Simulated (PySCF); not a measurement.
# One shape, several levels: ClH2MgN (SMILES [NH2][Mg][Cl])

Wanted: a comparison of 6 runs (HF/STO-3G, HF/3-21G, B3LYP/6-31G*, PBE0/def2-SVP, MP2/def2-SVPD, MP2/pcseg-2) of ClH2MgN. Input form: a Python script.

The calculation is run with PySCF 2.14.0.

## 1. The system as given

ClH2MgN: 5 atoms, total charge 0, spin state singlet. SMILES: `[NH2][Mg][Cl]`. Geometry: relaxed at PBE0-D4/def2-TZVP.

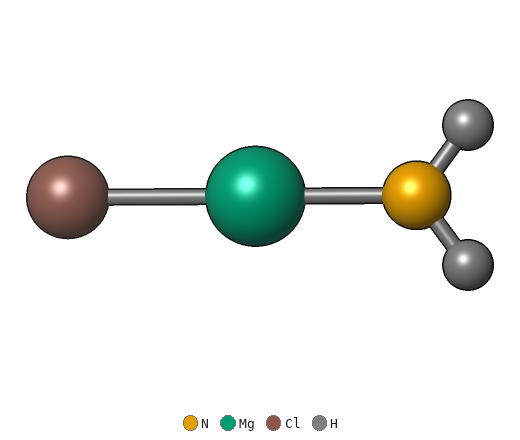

Viewed from a chosen angle; nitrogen amber, magnesium teal, chlorine brown, hydrogen grey.

## 2. Energy and forces at HF/STO-3G (run 1)

Input file start.xyz:

```xyz
5
ClH2MgN
N     -0.617700     0.544600    -0.444600
Mg     0.624500    -0.561800     0.418000
Cl     2.072300    -1.850800     1.423300
H     -0.787700     1.519100    -0.248100
H     -1.241500     0.275300    -1.190000
```

Input file calc.py:

```python
# [NH2][Mg][Cl]
import pyscf.grad
from pyscf import gto, scf

molecule = gto.Mole()
molecule.atom = 'start.xyz'
molecule.basis = 'sto-3g'
molecule.verbose = 4
molecule.max_memory = 1860
molecule.build()

mf = scf.RHF(molecule)
mf.conv_tol = 1e-10
mf.kernel()
if not mf.converged:
    mf = mf.newton().run(mf.mo_coeff, mf.mo_occ)

e_tot = mf.e_tot
print('E(%s) = %.9f' % ('HF', e_tot))
grad = mf.Gradients().kernel()
dip = mf.dip_moment()
pop, q = mf.mulliken_pop()
```

Command:

```
OMP_NUM_THREADS=1 python calc.py
```

The program printed:

```text
PySCF version 2.14.0

[... 55 lines left out ...]
converged SCF energy = -706.723688861811
[... 12 lines left out ...]
Dipole moment(X, Y, Z, Debye): -2.00363,  1.78065, -1.38820
[... 31 lines left out ...]
charge of    4H =      0.09353
```

Run time: 1.9 s. Hardware: 1 thread of Intel Xeon at 2.70GHz, shared host; peak memory 0.12 GiB.

## 3. Energy and gradient at HF/3-21G (run 2)

Input file input.xyz:

```xyz
5
ClH2MgN
N     -0.617700     0.544600    -0.444600
Mg     0.624500    -0.561800     0.418000
Cl     2.072300    -1.850800     1.423300
H     -0.787700     1.519100    -0.248100
H     -1.241500     0.275300    -1.190000
```

Input file run.py:

```python
import pyscf.grad
from pyscf import gto, scf

mol = gto.M(
    atom='input.xyz',
    basis='3-21g',
    max_memory=1860,
    spin=0,
    verbose=4,
)

myscf = scf.RHF(mol)
myscf.conv_tol = 1e-10
myscf.kernel()
if not myscf.converged:
    myscf = myscf.newton().run(myscf.mo_coeff, myscf.mo_occ)

e_tot = myscf.e_tot
print('Final energy', e_tot)
grad = myscf.Gradients().kernel()
myscf.analyze()
```

Command:

```
OMP_NUM_THREADS=1 python run.py
```

The program printed:

```text
PySCF version 2.14.0

[... 60 lines left out ...]
Final energy -711.1808594177944
[... 22 lines left out ...]
MO #3   energy= -15.4108753967873  occ= 2
[... 8 lines left out ...]
MO #12  energy= -1.05923921052518  occ= 2
[... 8 lines left out ...]
MO #21  energy= 0.0714472598777212 occ= 0
[... 8 lines left out ...]
MO #30  energy= 0.854413958615528  occ= 0
[... 8 lines left out ...]
MO #39  energy= 2.63486833898613   occ= 0
[... 47 lines left out ...]
Dipole moment(X, Y, Z, Debye): -2.50014,  2.22220, -1.73209
```

It took 2.1 s on 1 thread of Intel Xeon at 2.70GHz, shared host; peak memory 0.12 GiB.

Runs 3 to 4 aren't shown in full; the table further down has their settings and results.

## 4. Energy and gradient at MP2/def2-SVPD (run 5)

Input file calc.py:

```python
import pyscf.grad
from pyscf import gto, mp

mol = gto.M(
    atom=[
    ('N', (-0.617700, 0.544600, -0.444600)),
    ('Mg', (0.624500, -0.561800, 0.418000)),
    ('Cl', (2.072300, -1.850800, 1.423300)),
    ('H', (-0.787700, 1.519100, -0.248100)),
    ('H', (-1.241500, 0.275300, -1.190000)),
],
    max_memory=1860,
    basis='def2-svpd',
    verbose=4,
)

mf = mol.RHF()
mf.conv_tol = 1e-10
mf.kernel()
if not mf.converged:
    mf = mf.newton().run(mf.mo_coeff, mf.mo_occ)

pt = mp.MP2(mf, frozen=7).run()
energy = pt.e_tot
print('E(%s) = %.9f' % ('MP2', energy))
grad = pt.Gradients().kernel()
dip = mf.dip_moment()
pop, q = mf.mulliken_pop()
```

Command:

```
OMP_NUM_THREADS=1 python calc.py
```

The program printed:

```text
PySCF version 2.14.0

[... 61 lines left out ...]
converged SCF energy = -714.579458035468
[... 17 lines left out ...]
Dipole moment(X, Y, Z, Debye): -1.55654,  1.38304, -1.07829
[... 90 lines left out ...]
charge of    4H =     -0.07410
```

Run time: 11 s. Hardware: 1 thread of Intel Xeon at 2.70GHz, shared host; peak memory 0.64 GiB.

## 5. Energy and forces at MP2/pcseg-2 (run 6)

Input file calc.py:

```python
import pyscf.grad
from pyscf import gto, mp

system = gto.M(
    atom='''
N       -0.617700       0.544600      -0.444600
Mg       0.624500      -0.561800       0.418000
Cl       2.072300      -1.850800       1.423300
H       -0.787700       1.519100      -0.248100
H       -1.241500       0.275300      -1.190000
''',
    basis='pcseg-2',
    verbose=4,
    max_memory=1860,
)

calc0 = system.RHF()
calc0.conv_tol = 1e-10
calc0.kernel()
if not calc0.converged:
    calc0 = calc0.newton().run(calc0.mo_coeff, calc0.mo_occ)

pt = mp.MP2(calc0, frozen=7).run()
energy = pt.e_tot
print('Final energy', energy)
grad = pt.Gradients().kernel()
calc0.analyze()
```

Command:

```
OMP_NUM_THREADS=1 python calc.py
```

The program printed:

```text
PySCF version 2.14.0

[... 93 lines left out ...]
MO #6   energy= -7.9696593453597   occ= 2
[... 20 lines left out ...]
MO #27  energy= 0.355321003927085  occ= 0
[... 20 lines left out ...]
MO #48  energy= 1.03296552656604   occ= 0
[... 20 lines left out ...]
MO #69  energy= 2.52937970884231   occ= 0
[... 20 lines left out ...]
MO #90  energy= 4.59996925752305   occ= 0
[... 20 lines left out ...]
MO #111 energy= 33.0597882589906   occ= 0
[... 119 lines left out ...]
Dipole moment(X, Y, Z, Debye): -1.63448,  1.45228, -1.13224
```

Run time: 47 s. Hardware: 1 thread of Intel Xeon at 2.70GHz, shared host; peak memory 1.5 GiB.

## 6. All runs side by side

| run | level | Cartesian functions | integration grid | frozen core orbitals | energy (Eh) | dipole moment (D) of the reference | HOMO energy (eV) | LUMO energy (eV) | wall time |
| --- | --- | --- | --- | --- | --- | --- | --- | --- | --- |
| 1 | HF/STO-3G | no | – | – | -706.723689 | 3.02 | -6.74 | 9.06 | 1.9 s |
| 2 | HF/3-21G | no | – | – | -711.180859 | 3.77 | -9.69 | 1.27 | 2.1 s |
| 3 | B3LYP/6-31G* (Cartesian functions) | yes | 5 | – | -716.325145 | 2.69 | -6.07 | -1.38 | 19 s |
| 4 | PBE0/def2-SVP | no | 5 | – | -715.748068 | 2.38 | -6.50 | -1.13 | 19 s |
| 5 | MP2/def2-SVPD | no | – | 7 | -714.952225 | 2.34 | -10.07 | 0.69 | 11 s |
| 6 | MP2/pcseg-2 | no | – | 7 | -715.301150 | 2.46 | -10.03 | 0.96 | 47 s |

## 7. Results

```
                                          quantity          value
                               run 6: total energy  -715.30115 Eh
       run 6: dipole moment (Hartree–Fock density)         2.46 D
        run 6: HOMO energy (Hartree–Fock orbitals)      -10.03 eV
        run 6: LUMO energy (Hartree–Fock orbitals)        0.96 eV
      run 6: HOMO–LUMO gap (Hartree–Fock orbitals)       10.99 eV
run 6: correlation energy (7 core orbitals frozen)     -446.0 mEh
                   run 6: largest force on an atom     0.252 eV/Å
```

In words: Among the runs that give it from their own density at one geometry, the dipole moment runs from 2.38 D (PBE0/def2-SVP) to 3.77 D (HF/3-21G). Basis or surroundings differ between these two runs. Among the runs that give it from their own density at one geometry, the HOMO–LUMO gap runs from 4.69 eV (B3LYP/6-31G*) to 15.80 eV (HF/STO-3G). Totals of different functionals can't be ranked against each other. All runs together took 99 s, the longest 47 s.
